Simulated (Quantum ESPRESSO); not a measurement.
# KTaO3, cubic perovskite type, strained in the (001) plane, stepped through biaxial strain in the plane, part 4 of 6

Wanted: a table for KTaO3, cubic perovskite type, strained in the (001) plane against biaxial strain in the plane, and what can be fitted to it.

Quantum ESPRESSO 7.5; plane-wave DFT, PBE, JTH PAW pseudopotentials.

So far. Step 2 (Relaxing cell and ions of the reference):  The last row is no step: it is a fresh SCF in the final cell with a new plane-wave basis, +1 meV from the row before. Step 3 (Relaxing cell and ions, -4 %):  The last row is no step: it is a fresh SCF in the final cell with a new plane-wave basis, -3 meV from the row before.

## 6. Variable-cell relaxation, -3 %

The input, m1.relax.in:

```
&control
  prefix = 'm1.relax'
  outdir = './out'
  pseudo_dir = './pseudo'
  nstep = 40
  forc_conv_thr = 0.001
  calculation = 'vc-relax'
/
&system
  ibrav = 0
  nat = 5
  ntyp = 3
  ecutwfc = 56
  ecutrho = 448
  occupations = 'fixed'
/
&electrons
  conv_thr = 1e-10
  mixing_beta = 0.6
  electron_maxstep = 120
/
&ions
/
&cell
  cell_dofree = 'z'
  press_conv_thr = 0.3
/
ATOMIC_SPECIES
  K   39.0983  K.GGA_PBE-JTH.UPF
  O   15.9990  O.GGA_PBE-JTH.UPF
  Ta  180.9479  Ta.GGA_PBE-JTH.UPF
CELL_PARAMETERS angstrom
  3.89907232139000 0.00000000000000 0.00000000000000
  0.00000000000000 3.89907232139000 0.00000000000000
  0.00000000000000 0.00000000000000 4.01966218700000
ATOMIC_POSITIONS crystal
  K   0.000000000000 0.000000000000 0.000000000000
  O   0.500000000000 0.500000000000 0.000000000000
  Ta  0.500000000000 0.500000000000 0.500000000000
  O   0.500000000000 0.000000000000 0.500000000000
  O   0.000000000000 0.500000000000 0.500000000000
K_POINTS automatic
  6 6 6 0 0 0
```

The run is started by

```console
OMP_NUM_THREADS=1 mpirun -n 4 pw.x -nk 4 -in m1.relax.in > m1.relax.out
```

The log of the run:

```text
[banner, memory and clock lines left out]
Program PWSCF v.7.5 starts
[...]
Message from routine setup:
[...]
number of electrons       =        40.00
     number of Kohn-Sham states=           20
     kinetic-energy cutoff     =      56.0000  Ry
     charge density cutoff     =     448.0000  Ry
[...]
number of k points=    40
[...]
Dense  grid:    66055 G-vectors     FFT dimensions: (  50,  50,  54)
[...]
Starting wfcs are   55 randomized atomic wfcs
[...]
estimated scf accuracy    <       1.76966780 Ry
[...]
estimated scf accuracy    <       2.03651962 Ry
[...]
estimated scf accuracy    <       0.01975167 Ry
[...]
estimated scf accuracy    <       0.02234941 Ry
[...]
estimated scf accuracy    <       0.00282319 Ry
[...]
estimated scf accuracy    <       0.00559371 Ry
[...]
estimated scf accuracy    <       0.00013797 Ry
[...]
estimated scf accuracy    <       0.00002551 Ry
[...]
estimated scf accuracy    <       0.00000388 Ry
[...]
estimated scf accuracy    <       0.00000079 Ry
[...]
estimated scf accuracy    <       0.00000075 Ry
[...]
estimated scf accuracy    <       0.00000041 Ry
[...]
estimated scf accuracy    <       0.00000001 Ry
[...]
estimated scf accuracy    <          9.1E-09 Ry
[...]
estimated scf accuracy    <          2.7E-10 Ry
[...]
estimated scf accuracy    <          5.4E-10 Ry
[...]
highest occupied level (ev):     9.2658
!    total energy              =    -965.68119437 Ry
[...]
estimated scf accuracy    <          7.0E-11 Ry
[...]
one-electron contribution =     -62.77878938 Ry
     hartree contribution      =      57.58216084 Ry
     xc contribution           =     -57.24396748 Ry
     ewald contribution        =    -209.91697845 Ry
[...]
convergence has been achieved in  17 iterations
[...]
Total force =     0.000000     Total SCF correction =     0.000000
[...]
estimated scf accuracy    <       0.00011067 Ry
[...]
estimated scf accuracy    <       0.00005629 Ry
[...]
estimated scf accuracy    <       0.00000233 Ry
[...]
estimated scf accuracy    <       0.00000125 Ry
[...]
estimated scf accuracy    <       0.00000039 Ry
[...]
estimated scf accuracy    <       0.00000013 Ry
[...]
estimated scf accuracy    <       0.00000001 Ry
[...]
estimated scf accuracy    <          1.0E-08 Ry
[...]
estimated scf accuracy    <          2.2E-09 Ry
[...]
estimated scf accuracy    <          2.1E-10 Ry
[...]
highest occupied level (ev):     9.1507
!    total energy              =    -965.68195369 Ry
[...]
estimated scf accuracy    <          1.8E-11 Ry
[...]
one-electron contribution =     -63.70611763 Ry
     hartree contribution      =      57.84815856 Ry
     xc contribution           =     -57.21522927 Ry
     ewald contribution        =    -209.28616724 Ry
[...]
convergence has been achieved in  11 iterations
[...]
Total force =     0.000000     Total SCF correction =     0.000000
[...]
estimated scf accuracy    <       0.00001453 Ry
[...]
estimated scf accuracy    <       0.00001224 Ry
[...]
estimated scf accuracy    <       0.00000036 Ry
[...]
estimated scf accuracy    <       0.00000018 Ry
[...]
estimated scf accuracy    <       0.00000004 Ry
[...]
estimated scf accuracy    <       0.00000005 Ry
[...]
estimated scf accuracy    <          8.7E-09 Ry
[...]
estimated scf accuracy    <          2.6E-09 Ry
[...]
estimated scf accuracy    <          7.1E-11 Ry
[...]
estimated scf accuracy    <          1.8E-11 Ry
[...]
estimated scf accuracy    <          6.6E-12 Ry
[...]
highest occupied level (ev):     9.1119
!    total energy              =    -965.68201006 Ry
[...]
estimated scf accuracy    <          8.7E-13 Ry
[...]
one-electron contribution =     -64.02482293 Ry
     hartree contribution      =      57.94054586 Ry
     xc contribution           =     -57.20561512 Ry
     ewald contribution        =    -209.06983575 Ry
[...]
convergence has been achieved in  12 iterations
[...]
Total force =     0.000000     Total SCF correction =     0.000000
[...]
estimated scf accuracy    <       0.00000006 Ry
[...]
estimated scf accuracy    <       0.00000005 Ry
[...]
estimated scf accuracy    <          1.5E-09 Ry
[...]
estimated scf accuracy    <          7.7E-10 Ry
[...]
estimated scf accuracy    <          1.7E-10 Ry
[...]
estimated scf accuracy    <          1.9E-10 Ry
[...]
estimated scf accuracy    <          3.0E-11 Ry
[...]
estimated scf accuracy    <          7.9E-12 Ry
[...]
highest occupied level (ev):     9.1094
!    total energy              =    -965.68201028 Ry
[...]
estimated scf accuracy    <          9.0E-13 Ry
[...]
one-electron contribution =     -64.04542087 Ry
     hartree contribution      =      57.94653035 Ry
     xc contribution           =     -57.20499785 Ry
     ewald contribution        =    -209.05586079 Ry
[...]
convergence has been achieved in   9 iterations
[...]
Total force =     0.000000     Total SCF correction =     0.000000
[...]
number of electrons       =        40.00
     number of Kohn-Sham states=           20
     kinetic-energy cutoff     =      56.0000  Ry
     charge density cutoff     =     448.0000  Ry
[...]
number of k points=    40
[...]
Dense  grid:    66807 G-vectors     FFT dimensions: (  50,  50,  54)
[...]
Starting wfcs are   55 randomized atomic wfcs
[...]
estimated scf accuracy    <       1.64613870 Ry
[...]
estimated scf accuracy    <       1.67616646 Ry
[...]
estimated scf accuracy    <       0.01834155 Ry
[...]
estimated scf accuracy    <       0.03620469 Ry
[...]
estimated scf accuracy    <       0.00755400 Ry
[...]
estimated scf accuracy    <       0.00427185 Ry
[...]
estimated scf accuracy    <       0.00015654 Ry
[...]
estimated scf accuracy    <       0.00033329 Ry
[...]
estimated scf accuracy    <       0.00025655 Ry
[...]
estimated scf accuracy    <       0.00000377 Ry
[...]
estimated scf accuracy    <       0.00000030 Ry
[...]
estimated scf accuracy    <       0.00000014 Ry
[...]
estimated scf accuracy    <       0.00000451 Ry
[...]
estimated scf accuracy    <       0.00000129 Ry
[...]
estimated scf accuracy    <       0.00000081 Ry
[...]
estimated scf accuracy    <       0.00000014 Ry
[...]
estimated scf accuracy    <       0.00000002 Ry
[...]
estimated scf accuracy    <       0.00000002 Ry
[...]
estimated scf accuracy    <          4.1E-10 Ry
[...]
estimated scf accuracy    <          3.0E-09 Ry
[...]
estimated scf accuracy    <          3.3E-09 Ry
[...]
estimated scf accuracy    <          8.6E-11 Ry
[...]
estimated scf accuracy    <          5.6E-11 Ry
[...]
estimated scf accuracy    <          1.6E-09 Ry
[...]
estimated scf accuracy    <          3.1E-11 Ry
[...]
estimated scf accuracy    <          5.3E-12 Ry
[...]
highest occupied level (ev):     9.1095
!    total energy              =    -965.68217204 Ry
[...]
estimated scf accuracy    <          2.4E-13 Ry
[...]
one-electron contribution =     -64.04561591 Ry
     hartree contribution      =      57.94661381 Ry
     xc contribution           =     -57.20505091 Ry
     ewald contribution        =    -209.05586079 Ry
[...]
convergence has been achieved in  27 iterations
[...]
Total force =     0.000000     Total SCF correction =     0.000000
[...]
```

Run time: 81 s. Hardware: 4 MPI ranks of Intel Xeon Platinum 8559C (Emerald Rapids), shared host; peak memory 0.69 GiB; 5.4 min of CPU time.

The steps of the relaxation:

| step | energy less that of the first step (eV) | largest force (eV/Å) | volume (Å³) |
| --- | --- | --- | --- |
| 1 | 0.0000 | 0.0000 | 61.11 |
| 2 | -0.0103 | 0.0000 | 61.64 |
| 3 | -0.0111 | 0.0000 | 61.82 |
| 4 | -0.0111 | 0.0000 | 61.83 |
| 5 | -0.0133 | 0.0000 | 61.83 |

| conventional cell, symmetrised | before | after | change |
| --- | --- | --- | --- |
| a (Å) | 3.899 | 3.899 | -0.0 % |
| b (Å) | 3.899 | 3.899 | -0.0 % |
| c (Å) | 4.020 | 4.067 | +1.2 % |
| volume (Å³/atom) | 12.22 | 12.37 | +1.2 % |

 The last row is no step: it is a fresh SCF in the final cell with a new plane-wave basis, -2 meV from the row before.

Numbers from this step:

| Quantity | Value |
| --- | --- |
| free energy | -13138.7753 eV |
| valence top, on the run's zero | 9.110 eV |

## 7. Self-consistent run, -3 %

The input, m1.scf.in:

```
&control
  prefix = 'm1.scf'
  outdir = './out'
  pseudo_dir = './pseudo'
  calculation = 'scf'
  tprnfor = .true.
/
&system
  ibrav = 0
  nat = 5
  ntyp = 3
  ecutwfc = 45
  ecutrho = 360
  occupations = 'fixed'
  nbnd = 24
/
&electrons
  conv_thr = 1e-09
  mixing_beta = 0.6
  electron_maxstep = 120
/
ATOMIC_SPECIES
  K   39.0983  K.GGA_PBE-JTH.UPF
  O   15.9990  O.GGA_PBE-JTH.UPF
  Ta  180.9479  Ta.GGA_PBE-JTH.UPF
CELL_PARAMETERS angstrom
  3.89907232100000 0.00000000000000 0.00000000000000
  0.00000000000000 3.89907232100000 0.00000000000000
  0.00000000000000 0.00000000000000 4.06686753000000
ATOMIC_POSITIONS crystal
  K   0.000000000000 0.000000000000 0.000000000000
  O   0.500000000000 0.500000000000 0.000000000000
  Ta  0.500000000000 0.500000000000 0.500000000000
  O   0.500000000000 0.000000000000 0.500000000000
  O   0.000000000000 0.500000000000 0.500000000000
K_POINTS automatic
  6 6 6 0 0 0
```

The run is started by

```console
OMP_NUM_THREADS=1 mpirun -n 4 pw.x -nk 4 -in m1.scf.in > m1.scf.out
```

The log of the run:

```text
[banner, memory and clock lines left out]
Program PWSCF v.7.5 starts
[...]
Message from routine setup:
[...]
number of electrons       =        40.00
     number of Kohn-Sham states=           24
     kinetic-energy cutoff     =      45.0000  Ry
     charge density cutoff     =     360.0000  Ry
[...]
number of k points=    40
[...]
Dense  grid:    48091 G-vectors     FFT dimensions: (  45,  45,  48)
[...]
Starting wfcs are   55 randomized atomic wfcs
[...]
estimated scf accuracy    <       1.76638692 Ry
[...]
estimated scf accuracy    <       2.70758450 Ry
[...]
estimated scf accuracy    <       0.05341608 Ry
[...]
estimated scf accuracy    <       0.02439147 Ry
[...]
estimated scf accuracy    <       0.00505573 Ry
[...]
estimated scf accuracy    <       0.00265103 Ry
[...]
estimated scf accuracy    <       0.00075721 Ry
[...]
estimated scf accuracy    <       0.00000400 Ry
[...]
estimated scf accuracy    <       0.00000308 Ry
[...]
estimated scf accuracy    <       0.00000439 Ry
[...]
estimated scf accuracy    <       0.00000016 Ry
[...]
highest occupied, lowest unoccupied level (ev):     9.1105   11.2994
!    total energy              =    -965.67823743 Ry
[...]
estimated scf accuracy    <          4.0E-10 Ry
[...]
one-electron contribution =     -64.04110435 Ry
     hartree contribution      =      57.94507491 Ry
     xc contribution           =     -57.20353666 Ry
     ewald contribution        =    -209.05586080 Ry
[...]
convergence has been achieved in  12 iterations
[...]
Total force =     0.000000     Total SCF correction =     0.000000
[...]
```

It took 11 s on 4 MPI ranks; peak memory 0.47 GiB.

Read from the output:

* free energy: -13138.7218 eV
* valence top, on the run's zero: 9.111 eV
* conduction bottom, on the run's zero: 11.30 eV
* gap by band count: 2.189 eV

## 8. Complex band structure, -3 %

The input, m1.cbs.in:

```
&inputcond
  outdir = './out'
  prefixl = 'm1.scf'
  band_file = 'm1.cbs'
  ikind = 0
  ewind = 4.0
  epsproj = 1e-05
  nz1 = 7
  energy0 = 4.5
  denergy = -0.1
/
3
  0.00000000 0.00000000 1.00000000
  0.50000000 0.00000000 1.00000000
  0.50000000 0.50000000 1.00000000
56
```

The run is started by

```console
OMP_NUM_THREADS=1 mpirun -n 4 pwcond.x -in m1.cbs.in > m1.cbs.out
```

The log of the run:

```text
[banner, memory and clock lines left out]
Program PWCOND v.7.5 starts
[citation notice left out]

[...]
./out/m1.scf.save/
     file K.GGA_PBE-JTH.UPF: wavefunction(s)  3S 4S 3P 4P 0D renormalized
     file O.GGA_PBE-JTH.UPF: wavefunction(s)  0S 2P 0P renormalized
     file Ta.GGA_PBE-JTH.UPF: wavefunction(s)  5S 6S 5P 6P 5D 0D renormalized

     IMPORTANT: XC functional enforced from input :
     Exchange-correlation= PBE
                           (   1   4   3   4   0   0   0)
     Any further DFT definition will be discarded
[...]
Right moving states:
   k1(2pi/a)   k2(2pi/a)   E-Ef (eV)
   0.1475797  -0.0000000  -0.9000000
   0.1475797  -0.0000000  -0.9000000
 Left moving states:
   k1(2pi/a)   k2(2pi/a)   E-Ef (eV)
  -0.1475797  -0.0000000  -0.9000000
  -0.1475797  -0.0000000  -0.9000000

---  E-Ef =   -1.0000000  k =    0.5000000   0.5000000
---  ie =         56  ik =          3
 Nchannels of the left tip =            2
 Right moving states:
   k1(2pi/a)   k2(2pi/a)   E-Ef (eV)
   0.1168941  -0.0000000  -1.0000000
   0.1168941  -0.0000000  -1.0000000
 Left moving states:
   k1(2pi/a)   k2(2pi/a)   E-Ef (eV)
  -0.1168941  -0.0000000  -1.0000000
  -0.1168941  -0.0000000  -1.0000000

[...]
```

The job ended after 2 min (4 MPI ranks; peak memory 0.34 GiB).

K across = (0, 0) in the cell's reciprocal vectors; values within 0.0025 1/Å of each other count once, columns are sorted by size at each energy, a dash where no further value was kept. Im kz of the slowest decaying states against energy, zero at the highest filled level of the SCF mesh:

| energy (eV) | decay 1 (Å⁻¹) | decay 2 (Å⁻¹) | decay 3 (Å⁻¹) |
| --- | --- | --- | --- |
| -1.000 | 0.132 | 0.365 | 0.452 |
| -0.500 | 0.098 | 0.112 | 0.521 |
| 0.000 | 0.181 | 0.224 | 0.594 |
| 0.500 | 0.223 | 0.248 | 0.617 |
| 1.000 | 0.239 | 0.249 | 0.63 |
| 1.500 | 0.202 | 0.266 | 0.635 |
| 2.000 | 0.115 | 0.275 | 0.573 |
| 2.500 | 0.279 | 0.404 | 0.627 |
| 3.000 | 0.278 | 0.614 | 0.68 |
| 3.500 | 0.273 | 0.595 | 0.668 |
| 4.000 | 0.261 | 0.57 | 0.65 |
| 4.500 | 0.244 | 0.538 | 0.626 |

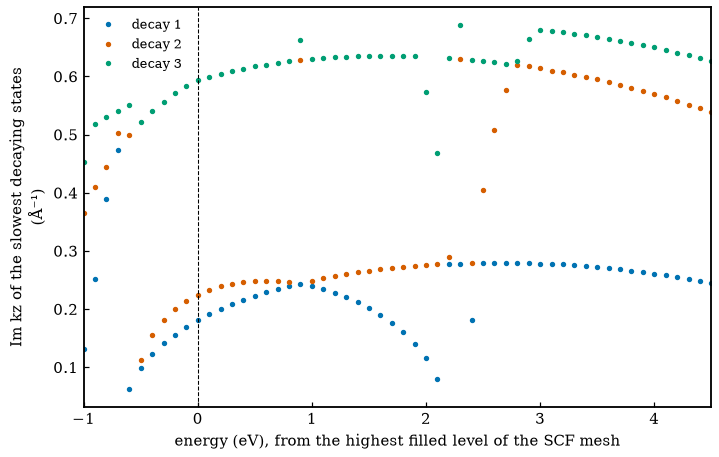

Im kz of the slowest decaying states, plotted against energy.

(Continued in part 5 of 6.)

[Logs are printed without paths, hosts, clocks, repeated set-up lines and the standing remarks that a program may print on its own settings, such as how far it seeks lower states.]

[Hosts, paths, dates, database ids (printed as entryN), source tags and the programs' standing remarks are cut or masked in the printed files.]

[Maps of the electrostatic potential energy from the unnamed code leave out the sawtooth potential of an applied field or a dipole correction, so their vacuum need not be flat; planar profiles and work functions include it.]
